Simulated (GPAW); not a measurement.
# 1T-PbI2 monolayer: dipole along the normal against field, fitted and tested on a withheld row

System: 1T-PbI2 monolayer, 2 I and 1 Pb in the cell. Cell as run: a = 4.666, b = 4.666, c = 17.719 Å, angles 90.0, 90.0, 120.0°, 3 atoms. From the study “1T-PbI2 monolayer in an electric field”.

Method: GPAW, PAW setups; layer in a repeated cell with vacuum, relaxation of atoms and in-plane cell; induced dipole against applied field (GPAW 26.7.0). Settings shared by all rows: cutoff 400 eV. The levels nearest the Fermi level on the mesh lie 2.50 eV apart, so the slab is gapped there: the smearing puts the Fermi level inside the gap, and from either face the ionisation energy is the work function plus 1.5 eV. Both are Kohn-Sham levels on the mesh, and semilocal gaps are too small, so the affinity tends to come out too large and the ionisation energy too small. The layer's cell and atoms come from the relaxation; spin-orbit coupling and temperature are left out.

Computed values, one withheld:

| field (V/Å) | dipole along the normal (e·Å) |
| --- | --- |
| -0.2 | -0.1161 |
| -0.1 | -0.0581 |
| -0.05 | -0.0290 |
| 0 | ? |
| 0.05 | 0.0290 |
| 0.1 | 0.0581 |
| 0.2 | 0.1161 |
| 0.3 | 0.1742 |

Q: Choose a law, fit it, and give the withheld dipole along the normal (field = 0 V/Å).

**Law.** In a weak field the induced dipole is proportional to the field, so the points should lie on a straight line whose intercept is the permanent dipole. In symbols, p = c0 + c1 F, with dipole along the normal in e·Å.

**Fit.** Least squares on 7 rows: the means are 0.0428571 for F and 0.0248857 for the value; the sums about the means are Sxx = 0.182143 and Sxy = 0.105754. So c1 = Sxy/Sxx = 0.580612 and c0 = 0.0248857 − c1 × 0.0428571 = 2.3529e-6.

| field (V/Å) | computed | fit | computed − fit |
| --- | --- | --- | --- |
| -0.2 | -0.1161 | -0.11612 | 0.00002 |
| -0.1 | -0.0581 | -0.05806 | -0.00004 |
| -0.05 | -0.0290 | -0.02903 | 0.00003 |
| 0.05 | 0.0290 | 0.02903 | -0.00003 |
| 0.1 | 0.0581 | 0.05806 | 0.00004 |
| 0.2 | 0.1161 | 0.11612 | -0.00002 |
| 0.3 | 0.1742 | 0.17419 | 0.00001 |

The slope, 0.581 e Å²/V, is the response of the cell; times 14.40 eV Å it is a polarisability volume α of 8.36 Å³. Over the cell's area of 18.86 Å², 4πα/A = 5.57 Å, which in a slab model is d (1 − 1/ε).

**Prediction.** At field = 0 V/Å the law predicts 0.00000 e·Å. The computed value is -0.0002 e·Å, 0.00020 below the prediction. The row lies between fitted rows, so this is an interpolation. The miss is 6.8 times the rms residual of the fit, 0.00003.

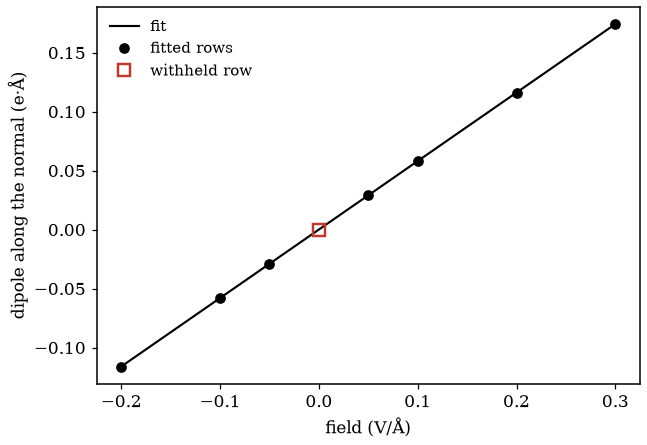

The rows, the fitted law and the withheld row.

Wall times in the study that this comes from, which may hold more runs than are used here (GPAW, whole script, PBE, PbI2, 3 atoms, k-mesh 9×9, cutoff 400 eV): 8 runs, 39 s to 2.2 min each, on 1 thread of Arm Neoverse V1, shared host.

[Hosts, paths, dates, database ids (printed as entryN), source tags and the programs' standing remarks are cut or masked in the printed files.]
